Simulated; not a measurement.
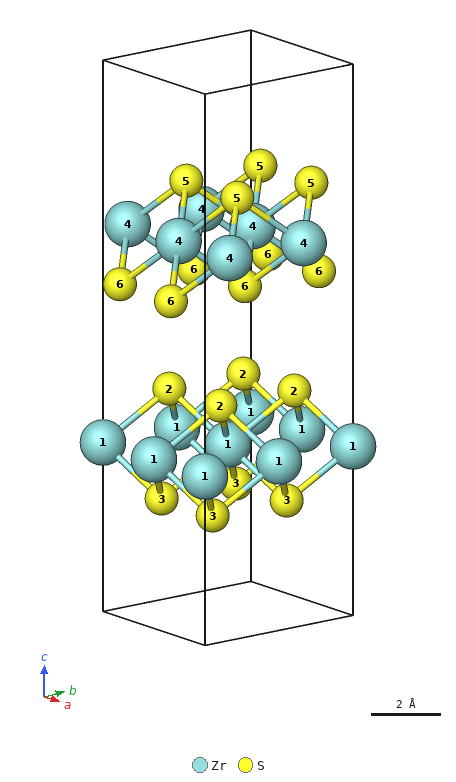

**Figure 1.** The input geometry (ball-and-stick view of the 2 × 2 repeat of the cell, with the vacuum cut short, seen slightly off an axis; atoms are numbered from 1 in the order of the input). An atom can appear more than once, as a periodic image. Near neighbours in the periodic cell (some may lie outside the picture): Zr has 6 S at 2.56 Å; S has 3 Zr at 2.56 Å.

## Geometry relaxation of ZrS$_{2}$ (part 1 of 2)

ZrS$_{2}$ (slab, 6 atoms in the cell), computed with DFT PBE+D3(BJ), scalar-relativistic, plane waves, PAW, PAW set soft_1, no spin polarisation.

The input holds or restrains some coordinates. Forces given for the steps count only the free coordinates. Figures and captions count atoms from 1; the log counts them from 0 in places.

The program's output:
```
Engine: dft, aarch64-unknown-linux-gnu
Pseudopotentials: kind: paw
Pseudopotential: Zr, paw, valence charge 12, recommended cutoff 420 eV (normal), [file]
Pseudopotential: S, paw, valence charge 6, recommended cutoff 420 eV (normal), [file]
Functional definition: PBE
  parameter kappa = 0.804
  parameter beta = 0.06672455060314922
  exchange = pbe_x(kappa = kappa, mu = beta*pi^2/3)
  correlation = pbe_c(beta = beta)
Crystal: 6 atoms, lattice volume = 269.115 Å³
Basis set: ecut = 420 eV, 5189 PW (Γ), exchange–correlation on 50×50×320 points (8 copies of the dense FFT grid, shifted against one another)
Bands: 30, of which v1, the nominal top of the filled ones, is band 24 counted from 1 (23 counted from 0)
Symmetry: 1 space group operations
k-points: 41 of 81 (time reversal used)
Non-local potential: Zr, projectors of the file, l = 0: 3, l = 1: 2, l = 2: 2, l = 3: 1
Non-local potential: S, projectors of the file, l = 0: 2, l = 1: 2, l = 2: 1
PAW form: soft (Blöchl's): semilocal exchange-correlation on the pseudo side does not see the compensation charge
PAW one-centre angular grid: Zr, 590 points (default); XC on 64 Gauss nodes
PAW one-centre angular grid: S, 110 points (default); XC on 64 Gauss nodes
Initial density: superposition of atomic densities (neutral atoms: chi_scale 0, normalization atom)
Initial wavefunctions: pseudopotential atomic-orbital guess
Functional: x = pbe(κ = 0.804, μ = 0.2195149727645171), c = pbe(β = 0.06672455060314922)
SCF iter   1: F=—  HF=-11988.658100 eV  |F-HF|=—  |Δ(HF+E_count)|=         —  Δρ=3.63e-2  dr2=5.64e0  ethr=3.10e-3  p=0.000 e·Å  D=3.84e-9 V/Å  ΔV_dip=-0.00 eV  dr2_dipole=7.07e-10  V_vac-E_F(+/−)=7.18/7.18 eV  ⟨swp⟩=8.4  Hψ=6676  notcnv=0
efield: sawtooth ramp at fractional position 0.8696 (placed from the atoms, in the widest stretch of the axis that holds none; the zero of the levels goes with the place), width 0.0400; the density the first Hamiltonian is built on has a dipole p = 0.000 e·Å; the dipole correction subtracts the counter field D = 3.84e-9 V/Å, which shifts the + side's vacuum level by -0.00 eV against the − side's; the planar-averaged density in the ramp window peaks in size at 2.7e-8 e/Å³
preconditioner: auto → Resta (q_TF=auto, 2.047 Å⁻¹)  ε∞=3.6  [insulator: Δε(μ)=1.950 eV  Ē_g=8.009 eV  σ=0.050 eV  W_gap=1.00  n_scr=32 (ndim 8)  ℏωp=12.8 eV  f_vac=0.458  D(μ)=0.00/eV (n_scr^D=0)  ε∞_Penn≈3.6  vacuum switching on, ρ_ref=4.7e-3 e/Å³]
SCF iter   2: F=—  HF=-11987.118468 eV  |F-HF|=—  |Δ(HF+E_count)|=    1.54e0  Δρ=1.40e-2  dr2=7.46e-1  ethr=3.10e-3  p=-0.000 e·Å  D=-1.48e-5 V/Å  ΔV_dip=0.00 eV  dr2_dipole=2.23e-9  V_vac-E_F(+/−)=6.74/6.74 eV  ⟨swp⟩=3.6  Hψ=3015  notcnv=0  defer=81
SCF iter   3: F=—  HF=-11987.014838 eV  |F-HF|=—  |Δ(HF+E_count)|=   1.04e-1  Δρ=6.86e-3  dr2=1.17e-1  ethr=1.55e-3  p=-0.000 e·Å  D=-8.37e-6 V/Å  ΔV_dip=0.00 eV  dr2_dipole=1.00e-10  V_vac-E_F(+/−)=6.28/6.28 eV  ⟨swp⟩=2.0  Hψ=1796  notcnv=0  defer=81
SCF iter   4: F=—  HF=-11987.013912 eV  |F-HF|=—  |Δ(HF+E_count)|=   9.26e-4  Δρ=2.05e-3  dr2=1.33e-2  ethr=2.43e-4  p=-0.000 e·Å  D=-8.00e-6 V/Å  ΔV_dip=0.00 eV  dr2_dipole=1.61e-10  V_vac-E_F(+/−)=6.07/6.07 eV  ⟨swp⟩=2.0  Hψ=1879  notcnv=0  defer=81
SCF iter   5: F=—  HF=-11987.016688 eV  |F-HF|=—  |Δ(HF+E_count)|=   2.78e-3  Δρ=5.68e-4  dr2=4.85e-3  ethr=2.76e-5  p=-0.000 e·Å  D=-1.58e-6 V/Å  ΔV_dip=0.00 eV  dr2_dipole=4.11e-10  V_vac-E_F(+/−)=5.90/5.90 eV  ⟨swp⟩=2.0  Hψ=1678  notcnv=0  defer=81
SCF iter   6: F=—  HF=-11987.016348 eV  |F-HF|=—  |Δ(HF+E_count)|=   3.40e-4  Δρ=2.87e-4  dr2=5.15e-4  ethr=1.01e-5  p=-0.000 e·Å  D=-4.68e-6 V/Å  ΔV_dip=0.00 eV  dr2_dipole=7.27e-11  V_vac-E_F(+/−)=5.92/5.92 eV  ⟨swp⟩=2.0  Hψ=1566  notcnv=0  defer=81
SCF iter   7: F=—  HF=-11987.016456 eV  |F-HF|=—  |Δ(HF+E_count)|=   1.08e-4  Δρ=7.86e-5  dr2=4.14e-5  ethr=1.07e-6  p=-0.000 e·Å  D=-2.49e-6 V/Å  ΔV_dip=0.00 eV  dr2_dipole=1.84e-11  V_vac-E_F(+/−)=5.89/5.89 eV  ⟨swp⟩=2.0  Hψ=1765  notcnv=0  defer=81
SCF iter   8: F=—  HF=-11987.016556 eV  |F-HF|=—  |Δ(HF+E_count)|=   9.98e-5  Δρ=2.31e-5  dr2=4.33e-6  ethr=8.62e-8  p=-0.000 e·Å  D=-3.73e-6 V/Å  ΔV_dip=0.00 eV  dr2_dipole=3.92e-11  V_vac-E_F(+/−)=5.88/5.88 eV  ⟨swp⟩=2.0  Hψ=1714  notcnv=0  defer=81
iter 9 did not close the SCF: its close was put off until two iterations running show no level that it waits for move by more than its bar (scf_convergence_deferred on its scf_iter line)
SCF iter   9: F=-11987.016555 eV  HF=-11987.016556 eV  |F-HF|=4.03e-8  |Δ(HF+E_count)|=   3.46e-7  Δρ=2.92e-6  dr2=6.03e-8  ethr=4.69e-10  p=-0.000 e·Å  D=-7.84e-7 V/Å  ΔV_dip=0.00 eV  dr2_dipole=5.68e-10  V_vac-E_F(+/−)=5.88/5.88 eV  ⟨swp⟩=14.8  Hψ=7702  notcnv=0
iter 10 did not close the SCF: its close was put off until two iterations running show no level that it waits for move by more than its bar (scf_convergence_deferred on its scf_iter line)
SCF iter  10: F=-11987.016556 eV  HF=-11987.016556 eV  |F-HF|=1.00e-8  |Δ(HF+E_count)|=  5.28e-11  Δρ=1.09e-6  dr2=1.06e-8  ethr=1.26e-10  p=-0.000 e·Å  D=-7.86e-6 V/Å  ΔV_dip=0.00 eV  dr2_dipole=1.92e-9  V_vac-E_F(+/−)=5.88/5.88 eV  ⟨swp⟩=3.0  Hψ=4667  notcnv=0
SCF iter  11: F=-11987.016556 eV  HF=-11987.016556 eV  |F-HF|=5.38e-9  |Δ(HF+E_count)|=  3.98e-10  Δρ=6.82e-7  dr2=4.79e-9  ethr=2.22e-11  p=0.000 e·Å  D=1.05e-6 V/Å  ΔV_dip=-0.00 eV  dr2_dipole=1.67e-9  V_vac-E_F(+/−)=5.88/5.88 eV  ⟨swp⟩=2.0  Hψ=4019  notcnv=0
SCF 1 converged in 11 iterations: F = -11987.016556 eV  dr2 = 4.79e-9
  greatest PAW one-centre occupation: 0.997 electrons in one spin orbital (limit 2), on the Zr atom at site 3 (counted from 0), in its partial waves of l = 0
relax step   1: F+E_penalty+E_count = -11987.01655552 eV  Δ(F+E_penalty+E_count) = +0.000e0 eV  max|allowed force component| = 7.218e-2 eV/Å  Δτ_max = 0.0000 Å  (11 SCF iters, dr2 threshold 2.25e-7 eV, accepted)
Initial density: handed on by an earlier stage of this run
Initial wavefunctions: those handed on with the density
iter 1 solved again at ethr=3.90e-4 eV; its pass at ethr=3.10e-3 eV (dr2=1.87e-1 eV) is discarded
SCF iter   1: F=—  HF=-11987.045034 eV  |F-HF|=—  |Δ(HF+E_count)|=         —  Δρ=7.77e-3  dr2=1.91e-1  ethr=3.90e-4  p=0.000 e·Å  D=1.03e-6 V/Å  ΔV_dip=-0.00 eV  dr2_dipole=1.21e-2  V_vac-E_F(+/−)=5.88/5.88 eV  ⟨swp⟩=1.9  Hψ=5936  notcnv=0  defer=77
efield: sawtooth ramp at fractional position 0.8696 (handed on by an earlier solve), width 0.0400; the density the first Hamiltonian is built on has a dipole p = 0.000 e·Å; the dipole correction subtracts the counter field D = 1.03e-6 V/Å, which shifts the + side's vacuum level by -0.00 eV against the − side's; the planar-averaged density in the ramp window peaks in size at 1.2e-7 e/Å³
preconditioner: auto → Resta (q_TF=auto, 2.047 Å⁻¹)  ε∞=4.1  [insulator: Δε(μ)=1.025 eV  Ē_g=7.223 eV  σ=0.050 eV  W_gap=1.00  n_scr=32 (ndim 8)  ℏωp=12.8 eV  f_vac=0.478  D(μ)=0.00/eV (n_scr^D=0)  ε∞_Penn≈4.1  vacuum switching on, ρ_ref=3.8e-3 e/Å³]
SCF iter   2: F=—  HF=-11987.028012 eV  |F-HF|=—  |Δ(HF+E_count)|=   1.70e-2  Δρ=3.73e-3  dr2=4.89e-2  ethr=3.90e-4  p=0.023 e·Å  D=1.51e-2 V/Å  ΔV_dip=-0.35 eV  dr2_dipole=7.30e-3  V_vac-E_F(+/−)=5.60/5.95 eV  ⟨swp⟩=3.0  Hψ=1866  notcnv=0  defer=77
SCF iter   3: F=—  HF=-11987.024932 eV  |F-HF|=—  |Δ(HF+E_count)|=   3.08e-3  Δρ=2.36e-3  dr2=1.54e-2  ethr=1.02e-4  p=0.003 e·Å  D=1.79e-3 V/Å  ΔV_dip=-0.04 eV  dr2_dipole=9.21e-4  V_vac-E_F(+/−)=5.85/5.89 eV  ⟨swp⟩=2.1  Hψ=1744  notcnv=0  defer=82
SCF iter   4: F=—  HF=-11987.024657 eV  |F-HF|=—  |Δ(HF+E_count)|=   2.74e-4  Δρ=3.21e-4  dr2=2.46e-4  ethr=3.20e-5  p=0.003 e·Å  D=2.19e-3 V/Å  ΔV_dip=-0.05 eV  dr2_dipole=4.65e-5  V_vac-E_F(+/−)=5.85/5.91 eV  ⟨swp⟩=2.2  Hψ=2188  notcnv=0  defer=82
SCF iter   5: F=—  HF=-11987.024746 eV  |F-HF|=—  |Δ(HF+E_count)|=   8.84e-5  Δρ=1.46e-4  dr2=1.79e-4  ethr=5.13e-7  p=0.001 e·Å  D=7.26e-4 V/Å  ΔV_dip=-0.02 eV  dr2_dipole=2.51e-5  V_vac-E_F(+/−)=5.87/5.89 eV  ⟨swp⟩=2.5  Hψ=2009  notcnv=0  defer=82
SCF iter   6: F=—  HF=-11987.024735 eV  |F-HF|=—  |Δ(HF+E_count)|=   1.02e-5  Δρ=5.59e-5  dr2=1.87e-5  ethr=3.73e-7  p=0.001 e·Å  D=9.57e-4 V/Å  ΔV_dip=-0.02 eV  dr2_dipole=1.85e-7  V_vac-E_F(+/−)=5.88/5.90 eV  ⟨swp⟩=2.1  Hψ=1384  notcnv=0  defer=82
SCF iter   7: F=—  HF=-11987.024735 eV  |F-HF|=—  |Δ(HF+E_count)|=   8.48e-7  Δρ=1.73e-5  dr2=2.39e-6  ethr=3.89e-8  p=0.001 e·Å  D=8.27e-4 V/Å  ΔV_dip=-0.02 eV  dr2_dipole=3.21e-8  V_vac-E_F(+/−)=5.88/5.90 eV  ⟨swp⟩=2.0  Hψ=1643  notcnv=0  defer=82
SCF iter   8: F=-11987.024734 eV  HF=-11987.024735 eV  |F-HF|=7.27e-8  |Δ(HF+E_count)|=   6.58e-8  Δρ=6.37e-6  dr2=2.34e-7  ethr=6.78e-10  p=0.001 e·Å  D=7.67e-4 V/Å  ΔV_dip=-0.02 eV  dr2_dipole=1.03e-8  V_vac-E_F(+/−)=5.88/5.90 eV  ⟨swp⟩=11.9  Hψ=7149  notcnv=0
SCF 2 converged in 8 iterations: F = -11987.024734 eV  dr2 = 2.34e-7
relax step   2: F+E_penalty+E_count = -11987.02473443 eV  Δ(F+E_penalty+E_count) = -8.179e-3 eV  max|allowed force component| = 1.368e-1 eV/Å  Δτ_max = 0.1949 Å  (8 SCF iters, dr2 threshold 3.26e-7 eV, accepted)
SCF iter   1: F=—  HF=-11987.029019 eV  |F-HF|=—  |Δ(HF+E_count)|=         —  Δρ=2.12e-3  dr2=1.34e-2  ethr=2.86e-4  p=0.001 e·Å  D=7.67e-4 V/Å  ΔV_dip=-0.02 eV  dr2_dipole=1.04e-3  V_vac-E_F(+/−)=5.88/5.90 eV  ⟨swp⟩=4.0  Hψ=3286  notcnv=0  defer=82
efield: sawtooth ramp at fractional position 0.8696 (handed on by an earlier solve), width 0.0400; the density the first Hamiltonian is built on has a dipole p = 0.001 e·Å; the dipole correction subtracts the counter field D = 7.67e-4 V/Å, which shifts the + side's vacuum level by -0.02 eV against the − side's; the planar-averaged density in the ramp window peaks in size at 1.2e-7 e/Å³
preconditioner: auto → Resta (q_TF=auto, 2.047 Å⁻¹)  ε∞=4.1  [insulator: Δε(μ)=1.025 eV  Ē_g=7.219 eV  σ=0.050 eV  W_gap=1.00  n_scr=32 (ndim 8)  ℏωp=12.8 eV  f_vac=0.479  D(μ)=0.00/eV (n_scr^D=0)  ε∞_Penn≈4.1  vacuum switching on, ρ_ref=3.8e-3 e/Å³]
SCF iter   2: F=—  HF=-11987.027467 eV  |F-HF|=—  |Δ(HF+E_count)|=   1.55e-3  Δρ=1.02e-3  dr2=3.06e-3  ethr=2.79e-5  p=0.008 e·Å  D=5.15e-3 V/Å  ΔV_dip=-0.12 eV  dr2_dipole=6.34e-4  V_vac-E_F(+/−)=5.81/5.93 eV  ⟨swp⟩=1.8  Hψ=1920  notcnv=0  defer=81
SCF iter   3: F=—  HF=-11987.027233 eV  |F-HF|=—  |Δ(HF+E_count)|=   2.34e-4  Δρ=6.20e-4  dr2=8.84e-4  ethr=6.37e-6  p=0.002 e·Å  D=1.17e-3 V/Å  ΔV_dip=-0.03 eV  dr2_dipole=3.64e-5  V_vac-E_F(+/−)=5.87/5.89 eV  ⟨swp⟩=2.1  Hψ=1580  notcnv=0  defer=81
SCF iter   4: F=—  HF=-11987.027345 eV  |F-HF|=—  |Δ(HF+E_count)|=   1.12e-4  Δρ=1.08e-4  dr2=4.89e-5  ethr=1.84e-6  p=0.001 e·Å  D=8.73e-4 V/Å  ΔV_dip=-0.02 eV  dr2_dipole=6.65e-6  V_vac-E_F(+/−)=5.87/5.89 eV  ⟨swp⟩=2.4  Hψ=2023  notcnv=0  defer=81
SCF iter   5: F=—  HF=-11987.027339 eV  |F-HF|=—  |Δ(HF+E_count)|=   5.65e-6  Δρ=4.93e-5  dr2=8.50e-6  ethr=1.02e-7  p=0.001 e·Å  D=4.83e-4 V/Å  ΔV_dip=-0.01 eV  dr2_dipole=1.50e-7  V_vac-E_F(+/−)=5.88/5.89 eV  ⟨swp⟩=2.1  Hψ=1721  notcnv=0  defer=81
SCF iter   6: F=—  HF=-11987.027340 eV  |F-HF|=—  |Δ(HF+E_count)|=   3.53e-7  Δρ=1.67e-5  dr2=2.35e-6  ethr=1.77e-8  p=0.001 e·Å  D=4.35e-4 V/Å  ΔV_dip=-0.01 eV  dr2_dipole=2.62e-7  V_vac-E_F(+/−)=5.88/5.89 eV  ⟨swp⟩=2.0  Hψ=1697  notcnv=0  defer=81
SCF iter   7: F=-11987.027339 eV  HF=-11987.027339 eV  |F-HF|=1.58e-7  |Δ(HF+E_count)|=   1.56e-7  Δρ=6.17e-6  dr2=2.62e-7  ethr=2.44e-9  p=0.001 e·Å  D=3.44e-4 V/Å  ΔV_dip=-0.01 eV  dr2_dipole=1.11e-9  V_vac-E_F(+/−)=5.88/5.89 eV  ⟨swp⟩=12.8  Hψ=6311  notcnv=0
SCF 3 converged in 7 iterations: F = -11987.027339 eV  dr2 = 2.62e-7
relax step   3: F+E_penalty+E_count = -11987.02733929 eV  Δ(F+E_penalty+E_count) = -2.605e-3 eV  max|allowed force component| = 3.141e-2 eV/Å  Δτ_max = 0.0533 Å  (7 SCF iters, dr2 threshold 1.17e-6 eV, accepted)
```

Timing: a run of the PBE+D3(BJ) relaxation behind this (6 atoms in its input) needed 2.6 min of wall time on one thread of Arm Neoverse V1, with a peak memory of 0.59 GiB. The command was `dft run input.yaml --threads 1 --pin off --max-ram 3072MiB --backend cpu --events-out ev --progress --plain --runs-dir out`. The host was shared, and the program was a development build.
